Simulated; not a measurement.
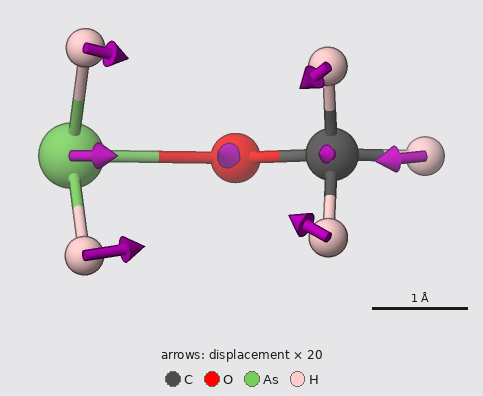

This is a relaxation of CH5AsO. The starting structure is drawn; purple arrows show the displacements, magnified 20 times. The two geometries are superimposed by the best rigid fit.

The picture is a ball-and-stick view, seen face on.

The start comes from PBE-D4/def2-SVP.

These are results of RKS PBE0-D4/def2-TZVP, not measurements. Settings: force threshold 0.005 eV/Å; at most 150 steps.

### Describe the change and its energy.

Over 5 geometry steps the energy falls by 0.044 eV. Largest force component: 0.7 eV/Å at the start, 0.0011 eV/Å at the end. The largest move after the best rigid fit is that of an H atom, 0.035 Å. By element the largest moves are H 0.035 Å, As 0.029 Å, O 0.019 Å, C 0.011 Å. Near-neighbour distances that change, for instance: As–O 1.817 → 1.784 Å, As–H 1.561 → 1.538 Å, C–H 1.118 → 1.098 Å, C–O 1.412 → 1.407 Å. The run took about 30 core-seconds on a shared host.
